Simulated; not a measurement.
## Molecular dynamics, with input and output: SiH$_{3}$Cl (part 1 of 5)

System: SiH$_{3}$Cl.
Method: RKS PBE0/cc-pVDZ.

It belongs to a series of runs on one base structure; here: dynamics from the highest image of the converged band.

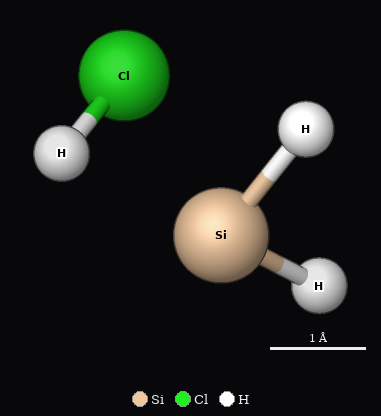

The input geometry (ball-and-stick view, seen at a tilt).

Input
```yaml
crystal:
  periodic: [false, false, false]
  atoms:
    - { symbol: Si, position_ang: [0.062117, 1.0e-06, -0.687117] }
    - { symbol: Cl, position_ang: [1.335924, -2.0e-06, 1.726203] }
    - { symbol: H, position_ang: [1.875058, 1.0e-06, 0.509775] }
    - { symbol: H, position_ang: [-0.860651, 1.129983, -0.225429] }
    - { symbol: H, position_ang: [-0.860648, -1.129983, -0.225431] }
basis:
  gaussian: { orbitals: cc-pVDZ }
hamiltonian:
  xc: pbe0
md:
  timestep: 0.5
  n_steps: 200
  ensemble: nve
  temperature: 300.0
  initial_velocities: maxwell_boltzmann
  seed: 11389
```

Hardware: 1 thread of Arm Neoverse V1, 24 GiB of memory available, shared host.

Launched with:
```bash
dft run input.yaml --threads 1 --pin off --max-ram 2048MiB --backend cpu --events-out ev --progress --plain --runs-dir out
```

What the program printed
```
Engine: dft, aarch64-unknown-linux-gnu
Functional definition: PBE0
  parameter a = 0.25
  parameter kappa = 0.804
  parameter beta = 0.06672455060314922
  exchange = (1 - a)*pbe_x(kappa = kappa, mu = beta*pi^2/3) + a*exact_x
  correlation = pbe_c(beta = beta)
577 factors; integrals over basis functions are off by at most 3.4e-4 eV
mean field evaluation 1: about -20439.2317 eV, gradient 8.7e0 eV
mean field evaluation 2: about -20439.4843 eV, gradient 4.4e0 eV
mean field evaluation 4: about -20439.5693 eV, gradient 2.4e-1 eV
mean field evaluation 8: about -20439.5771 eV, gradient 4.5e-3 eV
mean field -20439.57706521 eV, -751.1406027035 hartree, gradient 3.9e-5 eV, S^2 0.000000; 0 other end points of the search recorded, 0 dependent functions left out
the calculation of the forces begins
reference -20439.57708661 eV, -751.1406034901 hartree; 17, 17 occupied and 34, 34 virtual orbitals, 577 factors
md step     0: t =     0.00 fs  T =   300.0 K  F+E_penalty+E_count = -20439.57706521 eV  E_kin = 0.116334 eV  conserved = -20439.46073121 eV  (24 SCF iters)
these checks for a lower state are left out or cut short: starts, cluster_reference, orbital_swaps, neighbouring_geometries, increment
577 factors; integrals over basis functions are off by at most 3.4e-4 eV
mean field evaluation 16: about -20439.5654 eV, gradient 1.6e-3 eV
mean field -20439.57305499 eV, -751.1404553306 hartree, gradient 6.1e-5 eV, S^2 0.000000; 0 other end points of the search recorded, 0 dependent functions left out
the calculation of the forces begins
reference -20439.57307635 eV, -751.1404561156 hartree; 17, 17 occupied and 34, 34 virtual orbitals, 577 factors
md step     1: t =     0.50 fs  T =   289.7 K  F+E_penalty+E_count = -20439.57305499 eV  E_kin = 0.112324 eV  conserved = -20439.46073114 eV  (24 SCF iters)
[... from here on the SCF iterations and repeated set-up lines of each step are left out, up to the last step ...]
md step     2: t =     1.00 fs  T =   260.3 K  F+E_penalty+E_count = -20439.56155000 eV  E_kin = 0.100932 eV  conserved = -20439.46061797 eV  (25 SCF iters)
md step     3: t =     1.50 fs  T =   217.0 K  F+E_penalty+E_count = -20439.54454112 eV  E_kin = 0.084141 eV  conserved = -20439.46040014 eV  (25 SCF iters)
md step     4: t =     2.00 fs  T =   168.8 K  F+E_penalty+E_count = -20439.52559717 eV  E_kin = 0.065470 eV  conserved = -20439.46012672 eV  (25 SCF iters)
md step     5: t =     2.50 fs  T =   126.9 K  F+E_penalty+E_count = -20439.50907759 eV  E_kin = 0.049199 eV  conserved = -20439.45987908 eV  (22 SCF iters)
md step     6: t =     3.00 fs  T =   100.9 K  F+E_penalty+E_count = -20439.49887781 eV  E_kin = 0.039137 eV  conserved = -20439.45974060 eV  (23 SCF iters)
md step     7: t =     3.50 fs  T =    96.5 K  F+E_penalty+E_count = -20439.49716598 eV  E_kin = 0.037408 eV  conserved = -20439.45975763 eV  (21 SCF iters)
md step     8: t =     4.00 fs  T =   112.9 K  F+E_penalty+E_count = -20439.50368553 eV  E_kin = 0.043769 eV  conserved = -20439.45991673 eV  (23 SCF iters)
md step     9: t =     4.50 fs  T =   143.9 K  F+E_penalty+E_count = -20439.51595448 eV  E_kin = 0.055800 eV  conserved = -20439.46015444 eV  (22 SCF iters)
md step    10: t =     5.00 fs  T =   180.1 K  F+E_penalty+E_count = -20439.53022220 eV  E_kin = 0.069832 eV  conserved = -20439.46039063 eV  (25 SCF iters)
md step    11: t =     5.50 fs  T =   211.8 K  F+E_penalty+E_count = -20439.54269348 eV  E_kin = 0.082131 eV  conserved = -20439.46056261 eV  (24 SCF iters)
md step    12: t =     6.00 fs  T =   231.8 K  F+E_penalty+E_count = -20439.55051369 eV  E_kin = 0.089872 eV  conserved = -20439.46064154 eV  (24 SCF iters)
md step    13: t =     6.50 fs  T =   236.3 K  F+E_penalty+E_count = -20439.55225593 eV  E_kin = 0.091627 eV  conserved = -20439.46062917 eV  (24 SCF iters)
md step    14: t =     7.00 fs  T =   225.3 K  F+E_penalty+E_count = -20439.54793155 eV  E_kin = 0.087385 eV  conserved = -20439.46054654 eV  (24 SCF iters)
md step    15: t =     7.50 fs  T =   201.8 K  F+E_penalty+E_count = -20439.53869136 eV  E_kin = 0.078270 eV  conserved = -20439.46042124 eV  (24 SCF iters)
md step    16: t =     8.00 fs  T =   170.5 K  F+E_penalty+E_count = -20439.52640336 eV  E_kin = 0.066123 eV  conserved = -20439.46027998 eV  (25 SCF iters)
md step    17: t =     8.50 fs  T =   136.9 K  F+E_penalty+E_count = -20439.51323152 eV  E_kin = 0.053087 eV  conserved = -20439.46014463 eV  (22 SCF iters)
md step    18: t =     9.00 fs  T =   106.4 K  F+E_penalty+E_count = -20439.50127832 eV  E_kin = 0.041246 eV  conserved = -20439.46003210 eV  (22 SCF iters)
md step    19: t =     9.50 fs  T =    83.4 K  F+E_penalty+E_count = -20439.49230540 eV  E_kin = 0.032351 eV  conserved = -20439.45995460 eV  (23 SCF iters)
md step    20: t =    10.00 fs  T =    71.2 K  F+E_penalty+E_count = -20439.48752818 eV  E_kin = 0.027607 eV  conserved = -20439.45992068 eV  (23 SCF iters)
md step    21: t =    10.50 fs  T =    71.0 K  F+E_penalty+E_count = -20439.48747449 eV  E_kin = 0.027539 eV  conserved = -20439.45993544 eV  (22 SCF iters)
md step    22: t =    11.00 fs  T =    82.3 K  F+E_penalty+E_count = -20439.49190564 eV  E_kin = 0.031906 eV  conserved = -20439.45999977 eV  (23 SCF iters)
md step    23: t =    11.50 fs  T =   102.4 K  F+E_penalty+E_count = -20439.49981204 eV  E_kin = 0.039703 eV  conserved = -20439.46010856 eV  (23 SCF iters)
md step    24: t =    12.00 fs  T =   127.0 K  F+E_penalty+E_count = -20439.50951128 eV  E_kin = 0.049264 eV  conserved = -20439.46024776 eV  (25 SCF iters)
md step    25: t =    12.50 fs  T =   150.8 K  F+E_penalty+E_count = -20439.51888687 eV  E_kin = 0.058495 eV  conserved = -20439.46039237 eV  (24 SCF iters)
md step    26: t =    13.00 fs  T =   168.4 K  F+E_penalty+E_count = -20439.52579446 eV  E_kin = 0.065287 eV  conserved = -20439.46050710 eV  (24 SCF iters)
md step    27: t =    13.50 fs  T =   175.5 K  F+E_penalty+E_count = -20439.52861426 eV  E_kin = 0.068061 eV  conserved = -20439.46055299 eV  (24 SCF iters)
md step    28: t =    14.00 fs  T =   171.1 K  F+E_penalty+E_count = -20439.52683498 eV  E_kin = 0.066332 eV  conserved = -20439.46050283 eV  (24 SCF iters)
md step    29: t =    14.50 fs  T =   157.5 K  F+E_penalty+E_count = -20439.52143532 eV  E_kin = 0.061075 eV  conserved = -20439.46036019 eV  (24 SCF iters)
md step    30: t =    15.00 fs  T =   140.8 K  F+E_penalty+E_count = -20439.51477926 eV  E_kin = 0.054607 eV  conserved = -20439.46017242 eV  (24 SCF iters)
md step    31: t =    15.50 fs  T =   128.5 K  F+E_penalty+E_count = -20439.50986250 eV  E_kin = 0.049843 eV  conserved = -20439.46001933 eV  (22 SCF iters)
md step    32: t =    16.00 fs  T =   126.7 K  F+E_penalty+E_count = -20439.50909409 eV  E_kin = 0.049118 eV  conserved = -20439.45997574 eV  (22 SCF iters)
md step    33: t =    16.50 fs  T =   137.0 K  F+E_penalty+E_count = -20439.51317627 eV  E_kin = 0.053109 eV  conserved = -20439.46006737 eV  (22 SCF iters)
md step    34: t =    17.00 fs  T =   155.9 K  F+E_penalty+E_count = -20439.52072596 eV  E_kin = 0.060473 eV  conserved = -20439.46025290 eV  (21 SCF iters)
md step    35: t =    17.50 fs  T =   176.5 K  F+E_penalty+E_count = -20439.52889069 eV  E_kin = 0.068442 eV  conserved = -20439.46044834 eV  (24 SCF iters)
md step    36: t =    18.00 fs  T =   190.9 K  F+E_penalty+E_count = -20439.53460695 eV  E_kin = 0.074032 eV  conserved = -20439.46057453 eV  (24 SCF iters)
md step    37: t =    18.50 fs  T =   194.0 K  F+E_penalty+E_count = -20439.53581065 eV  E_kin = 0.075218 eV  conserved = -20439.46059284 eV  (24 SCF iters)
md step    38: t =    19.00 fs  T =   184.5 K  F+E_penalty+E_count = -20439.53205911 eV  E_kin = 0.071547 eV  conserved = -20439.46051230 eV  (24 SCF iters)
md step    39: t =    19.50 fs  T =   165.2 K  F+E_penalty+E_count = -20439.52444236 eV  E_kin = 0.064070 eV  conserved = -20439.46037202 eV  (25 SCF iters)
md step    40: t =    20.00 fs  T =   141.3 K  F+E_penalty+E_count = -20439.51501685 eV  E_kin = 0.054798 eV  conserved = -20439.46021855 eV  (23 SCF iters)
md step    41: t =    20.50 fs  T =   118.7 K  F+E_penalty+E_count = -20439.50610156 eV  E_kin = 0.046013 eV  conserved = -20439.46008858 eV  (25 SCF iters)
md step    42: t =    21.00 fs  T =   102.4 K  F+E_penalty+E_count = -20439.49970050 eV  E_kin = 0.039698 eV  conserved = -20439.46000245 eV  (23 SCF iters)
md step    43: t =    21.50 fs  T =    95.9 K  F+E_penalty+E_count = -20439.49716346 eV  E_kin = 0.037198 eV  conserved = -20439.45996571 eV  (22 SCF iters)
md step    44: t =    22.00 fs  T =   100.8 K  F+E_penalty+E_count = -20439.49907256 eV  E_kin = 0.039098 eV  conserved = -20439.45997488 eV  (22 SCF iters)
md step    45: t =    22.50 fs  T =   116.7 K  F+E_penalty+E_count = -20439.50527490 eV  E_kin = 0.045251 eV  conserved = -20439.46002351 eV  (22 SCF iters)
md step    46: t =    23.00 fs  T =   141.5 K  F+E_penalty+E_count = -20439.51497398 eV  E_kin = 0.054868 eV  conserved = -20439.46010594 eV  (23 SCF iters)
md step    47: t =    23.50 fs  T =   171.8 K  F+E_penalty+E_count = -20439.52682411 eV  E_kin = 0.066606 eV  conserved = -20439.46021766 eV  (22 SCF iters)
md step    48: t =    24.00 fs  T =   202.9 K  F+E_penalty+E_count = -20439.53902148 eV  E_kin = 0.078669 eV  conserved = -20439.46035233 eV  (24 SCF iters)
md step    49: t =    24.50 fs  T =   229.4 K  F+E_penalty+E_count = -20439.54943487 eV  E_kin = 0.088939 eV  conserved = -20439.46049623 eV  (24 SCF iters)
md step    50: t =    25.00 fs  T =   245.6 K  F+E_penalty+E_count = -20439.55585226 eV  E_kin = 0.095229 eV  conserved = -20439.46062352 eV  (25 SCF iters)
md step    51: t =    25.50 fs  T =   246.8 K  F+E_penalty+E_count = -20439.55641140 eV  E_kin = 0.095717 eV  conserved = -20439.46069451 eV  (25 SCF iters)
md step    52: t =    26.00 fs  T =   230.9 K  F+E_penalty+E_count = -20439.55021962 eV  E_kin = 0.089555 eV  conserved = -20439.46066421 eV  (24 SCF iters)
md step    53: t =    26.50 fs  T =   199.9 K  F+E_penalty+E_count = -20439.53802013 eV  E_kin = 0.077517 eV  conserved = -20439.46050294 eV  (24 SCF iters)
md step    54: t =    27.00 fs  T =   160.8 K  F+E_penalty+E_count = -20439.52258152 eV  E_kin = 0.062356 eV  conserved = -20439.46022595 eV  (24 SCF iters)
md step    55: t =    27.50 fs  T =   125.0 K  F+E_penalty+E_count = -20439.50838891 eV  E_kin = 0.048478 eV  conserved = -20439.45991085 eV  (21 SCF iters)
md step    56: t =    28.00 fs  T =   105.0 K  F+E_penalty+E_count = -20439.50040739 eV  E_kin = 0.040728 eV  conserved = -20439.45967983 eV  (22 SCF iters)
md step    57: t =    28.50 fs  T =   109.8 K  F+E_penalty+E_count = -20439.50222053 eV  E_kin = 0.042580 eV  conserved = -20439.45964033 eV  (22 SCF iters)
md step    58: t =    29.00 fs  T =   140.8 K  F+E_penalty+E_count = -20439.51442675 eV  E_kin = 0.054607 eV  conserved = -20439.45981986 eV  (22 SCF iters)
md step    59: t =    29.50 fs  T =   191.1 K  F+E_penalty+E_count = -20439.53424075 eV  E_kin = 0.074095 eV  conserved = -20439.46014621 eV  (22 SCF iters)
md step    60: t =    30.00 fs  T =   247.8 K  F+E_penalty+E_count = -20439.55657784 eV  E_kin = 0.096086 eV  conserved = -20439.46049151 eV  (24 SCF iters)
md step    61: t =    30.50 fs  T =   297.2 K  F+E_penalty+E_count = -20439.57598664 eV  E_kin = 0.115244 eV  conserved = -20439.46074219 eV  (23 SCF iters)
md step    62: t =    31.00 fs  T =   329.0 K  F+E_penalty+E_count = -20439.58840701 eV  E_kin = 0.127563 eV  conserved = -20439.46084369 eV  (23 SCF iters)
md step    63: t =    31.50 fs  T =   338.5 K  F+E_penalty+E_count = -20439.59206780 eV  E_kin = 0.131266 eV  conserved = -20439.46080173 eV  (23 SCF iters)
md step    64: t =    32.00 fs  T =   327.0 K  F+E_penalty+E_count = -20439.58746434 eV  E_kin = 0.126807 eV  conserved = -20439.46065776 eV  (23 SCF iters)
md step    65: t =    32.50 fs  T =   299.9 K  F+E_penalty+E_count = -20439.57676072 eV  E_kin = 0.116299 eV  conserved = -20439.46046138 eV  (23 SCF iters)
md step    66: t =    33.00 fs  T =   265.0 K  F+E_penalty+E_count = -20439.56302046 eV  E_kin = 0.102765 eV  conserved = -20439.46025557 eV  (23 SCF iters)
md step    67: t =    33.50 fs  T =   230.6 K  F+E_penalty+E_count = -20439.54951158 eV  E_kin = 0.089439 eV  conserved = -20439.46007250 eV  (24 SCF iters)
md step    68: t =    34.00 fs  T =   204.3 K  F+E_penalty+E_count = -20439.53916589 eV  E_kin = 0.079230 eV  conserved = -20439.45993618 eV  (23 SCF iters)
md step    69: t =    34.50 fs  T =   191.6 K  F+E_penalty+E_count = -20439.53417019 eV  E_kin = 0.074305 eV  conserved = -20439.45986569 eV  (22 SCF iters)
md step    70: t =    35.00 fs  T =   195.4 K  F+E_penalty+E_count = -20439.53564840 eV  E_kin = 0.075772 eV  conserved = -20439.45987603 eV  (21 SCF iters)
md step    71: t =    35.50 fs  T =   215.2 K  F+E_penalty+E_count = -20439.54342923 eV  E_kin = 0.083455 eV  conserved = -20439.45997467 eV  (21 SCF iters)
md step    72: t =    36.00 fs  T =   247.0 K  F+E_penalty+E_count = -20439.55595273 eV  E_kin = 0.095798 eV  conserved = -20439.46015453 eV  (23 SCF iters)
md step    73: t =    36.50 fs  T =   283.8 K  F+E_penalty+E_count = -20439.57041874 eV  E_kin = 0.110033 eV  conserved = -20439.46038566 eV  (23 SCF iters)
md step    74: t =    37.00 fs  T =   316.4 K  F+E_penalty+E_count = -20439.58329124 eV  E_kin = 0.122680 eV  conserved = -20439.46061138 eV  (23 SCF iters)
md step    75: t =    37.50 fs  T =   336.4 K  F+E_penalty+E_count = -20439.59120149 eV  E_kin = 0.130446 eV  conserved = -20439.46075532 eV  (23 SCF iters)
md step    76: t =    38.00 fs  T =   338.8 K  F+E_penalty+E_count = -20439.59211932 eV  E_kin = 0.131374 eV  conserved = -20439.46074574 eV  (24 SCF iters)
md step    77: t =    38.50 fs  T =   324.5 K  F+E_penalty+E_count = -20439.58640005 eV  E_kin = 0.125843 eV  conserved = -20439.46055729 eV  (23 SCF iters)
md step    78: t =    39.00 fs  T =   301.3 K  F+E_penalty+E_count = -20439.57709394 eV  E_kin = 0.116846 eV  conserved = -20439.46024759 eV  (22 SCF iters)
md step    79: t =    39.50 fs  T =   281.2 K  F+E_penalty+E_count = -20439.56900473 eV  E_kin = 0.109051 eV  conserved = -20439.45995415 eV  (23 SCF iters)
md step    80: t =    40.00 fs  T =   275.3 K  F+E_penalty+E_count = -20439.56659852 eV  E_kin = 0.106770 eV  conserved = -20439.45982855 eV  (23 SCF iters)
md step    81: t =    40.50 fs  T =   288.3 K  F+E_penalty+E_count = -20439.57175440 eV  E_kin = 0.111813 eV  conserved = -20439.45994115 eV  (23 SCF iters)
md step    82: t =    41.00 fs  T =   315.9 K  F+E_penalty+E_count = -20439.58273564 eV  E_kin = 0.122503 eV  conserved = -20439.46023256 eV  (23 SCF iters)
md step    83: t =    41.50 fs  T =   346.9 K  F+E_penalty+E_count = -20439.59507244 eV  E_kin = 0.134517 eV  conserved = -20439.46055555 eV  (23 SCF iters)
md step    84: t =    42.00 fs  T =   368.7 K  F+E_penalty+E_count = -20439.60375654 eV  E_kin = 0.142988 eV  conserved = -20439.46076859 eV  (23 SCF iters)
md step    85: t =    42.50 fs  T =   372.9 K  F+E_penalty+E_count = -20439.60539560 eV  E_kin = 0.144591 eV  conserved = -20439.46080429 eV  (24 SCF iters)
md step    86: t =    43.00 fs  T =   357.5 K  F+E_penalty+E_count = -20439.59929792 eV  E_kin = 0.138621 eV  conserved = -20439.46067702 eV  (24 SCF iters)
md step    87: t =    43.50 fs  T =   327.2 K  F+E_penalty+E_count = -20439.58732303 eV  E_kin = 0.126873 eV  conserved = -20439.46044991 eV  (25 SCF iters)
md step    88: t =    44.00 fs  T =   290.8 K  F+E_penalty+E_count = -20439.57295437 eV  E_kin = 0.112758 eV  conserved = -20439.46019609 eV  (24 SCF iters)
md step    89: t =    44.50 fs  T =   258.4 K  F+E_penalty+E_count = -20439.56016699 eV  E_kin = 0.100191 eV  conserved = -20439.45997562 eV  (24 SCF iters)
md step    90: t =    45.00 fs  T =   238.9 K  F+E_penalty+E_count = -20439.55246409 eV  E_kin = 0.092636 eV  conserved = -20439.45982782 eV  (25 SCF iters)
md step    91: t =    45.50 fs  T =   238.4 K  F+E_penalty+E_count = -20439.55222070 eV  E_kin = 0.092447 eV  conserved = -20439.45977355 eV  (21 SCF iters)
md step    92: t =    46.00 fs  T =   259.2 K  F+E_penalty+E_count = -20439.56032191 eV  E_kin = 0.100502 eV  conserved = -20439.45981951 eV  (21 SCF iters)
md step    93: t =    46.50 fs  T =   299.3 K  F+E_penalty+E_count = -20439.57603856 eV  E_kin = 0.116077 eV  conserved = -20439.45996151 eV  (22 SCF iters)
md step    94: t =    47.00 fs  T =   353.1 K  F+E_penalty+E_count = -20439.59709908 eV  E_kin = 0.136915 eV  conserved = -20439.46018369 eV  (24 SCF iters)
md step    95: t =    47.50 fs  T =   411.3 K  F+E_penalty+E_count = -20439.61996303 eV  E_kin = 0.159508 eV  conserved = -20439.46045552 eV  (24 SCF iters)
md step    96: t =    48.00 fs  T =   463.2 K  F+E_penalty+E_count = -20439.64033906 eV  E_kin = 0.179612 eV  conserved = -20439.46072745 eV  (24 SCF iters)
md step    97: t =    48.50 fs  T =   497.9 K  F+E_penalty+E_count = -20439.65399682 eV  E_kin = 0.193066 eV  conserved = -20439.46093122 eV  (24 SCF iters)
md step    98: t =    49.00 fs  T =   507.7 K  F+E_penalty+E_count = -20439.65784845 eV  E_kin = 0.196857 eV  conserved = -20439.46099150 eV  (24 SCF iters)
md step    99: t =    49.50 fs  T =   490.6 K  F+E_penalty+E_count = -20439.65109811 eV  E_kin = 0.190244 eV  conserved = -20439.46085440 eV  (24 SCF iters)
md step   100: t =    50.00 fs  T =   452.5 K  F+E_penalty+E_count = -20439.63601117 eV  E_kin = 0.175483 eV  conserved = -20439.46052844 eV  (24 SCF iters)
md step   101: t =    50.50 fs  T =   406.4 K  F+E_penalty+E_count = -20439.61770750 eV  E_kin = 0.157596 eV  conserved = -20439.46011141 eV  (24 SCF iters)
md step   102: t =    51.00 fs  T =   368.4 K  F+E_penalty+E_count = -20439.60262227 eV  E_kin = 0.142854 eV  conserved = -20439.45976780 eV  (23 SCF iters)
md step   103: t =    51.50 fs  T =   351.7 K  F+E_penalty+E_count = -20439.59601797 eV  E_kin = 0.136371 eV  conserved = -20439.45964705 eV  (24 SCF iters)
md step   104: t =    52.00 fs  T =   360.9 K  F+E_penalty+E_count = -20439.59976059 eV  E_kin = 0.139968 eV  conserved = -20439.45979247 eV  (24 SCF iters)
md step   105: t =    52.50 fs  T =   390.8 K  F+E_penalty+E_count = -20439.61167081 eV  E_kin = 0.151554 eV  conserved = -20439.46011670 eV  (24 SCF iters)
md step   106: t =    53.00 fs  T =   429.0 K  F+E_penalty+E_count = -20439.62680429 eV  E_kin = 0.166340 eV  conserved = -20439.46046416 eV  (24 SCF iters)
md step   107: t =    53.50 fs  T =   461.8 K  F+E_penalty+E_count = -20439.63977142 eV  E_kin = 0.179068 eV  conserved = -20439.46070354 eV  (23 SCF iters)
md step   108: t =    54.00 fs  T =   479.6 K  F+E_penalty+E_count = -20439.64675227 eV  E_kin = 0.185972 eV  conserved = -20439.46078024 eV  (23 SCF iters)
md step   109: t =    54.50 fs  T =   478.8 K  F+E_penalty+E_count = -20439.64639856 eV  E_kin = 0.185687 eV  conserved = -20439.46071116 eV  (24 SCF iters)
md step   110: t =    55.00 fs  T =   461.8 K  F+E_penalty+E_count = -20439.63964571 eV  E_kin = 0.179095 eV  conserved = -20439.46055050 eV  (23 SCF iters)
md step   111: t =    55.50 fs  T =   434.7 K  F+E_penalty+E_count = -20439.62891849 eV  E_kin = 0.168562 eV  conserved = -20439.46035698 eV  (24 SCF iters)
md step   112: t =    56.00 fs  T =   405.0 K  F+E_penalty+E_count = -20439.61721862 eV  E_kin = 0.157041 eV  conserved = -20439.46017762 eV  (24 SCF iters)
md step   113: t =    56.50 fs  T =   379.9 K  F+E_penalty+E_count = -20439.60736562 eV  E_kin = 0.147322 eV  conserved = -20439.46004407 eV  (24 SCF iters)
md step   114: t =    57.00 fs  T =   364.9 K  F+E_penalty+E_count = -20439.60146705 eV  E_kin = 0.141492 eV  conserved = -20439.45997550 eV  (22 SCF iters)
md step   115: t =    57.50 fs  T =   362.6 K  F+E_penalty+E_count = -20439.60059158 eV  E_kin = 0.140610 eV  conserved = -20439.45998197 eV  (23 SCF iters)
```

Timing: the PBE0/cc-pVDZ dynamics run behind this (5 atoms in its input) needed 4.4 min (wall time) on one thread of Arm Neoverse V1. The machine was shared, and the program was a development build.
